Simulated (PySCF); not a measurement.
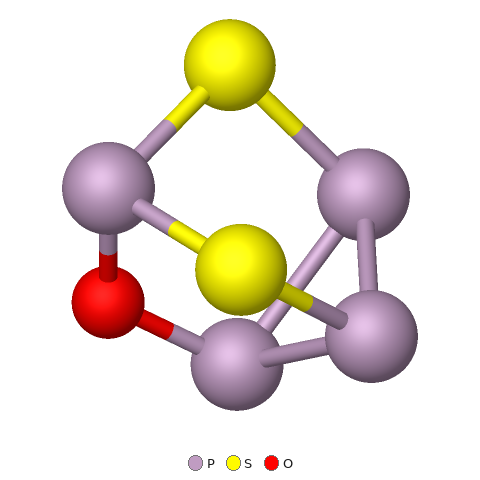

The molecule: P₄S₂O.

Simulated rotational absorption lines between 26 and 40 GHz at 5 K: rigid rotor with the equilibrium constants and dipole of one optimised conformer (PBE0-D3(BJ)/def2-SVP, PySCF 2.14.0), commonest isotopes; no centrifugal distortion, hyperfine structure, internal rotation or nuclear-spin weights; lines within 1 MHz of each other are summed.

**What are the rotational constants, and what kind of rotor is it?**

Rotational constants A, B, C = 1.241, 1.190, 0.9863 GHz; Ray's κ = 0.60, an asymmetric top on the oblate side.

**Which dipole components drive the lines?**

|μa|, |μb|, |μc| = 0.30, 0.00, 0.09 D; a-type lines carry 90 % of the intensity in this range.

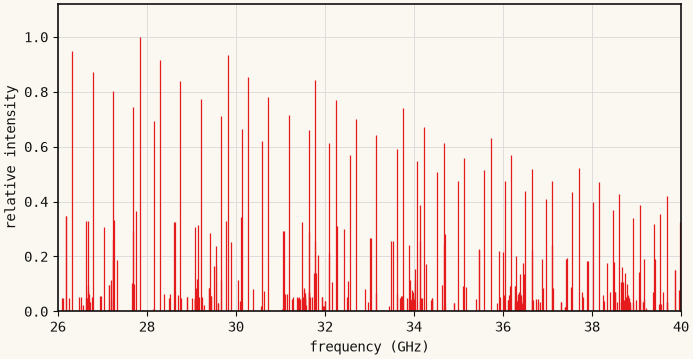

Known limits of this run: coarse grid, loose stop and no frequency check, small forces are noise and the end may be a saddle.

Timing: the PBE0-D3(BJ)/def2-SVP geometry optimisation behind this (7 atoms in its input) took 1.9 min (wall time) on one thread of Intel Xeon at 2.5 GHz, with a peak memory of 0.51 GiB. The host was shared with other jobs, which can slow a run.
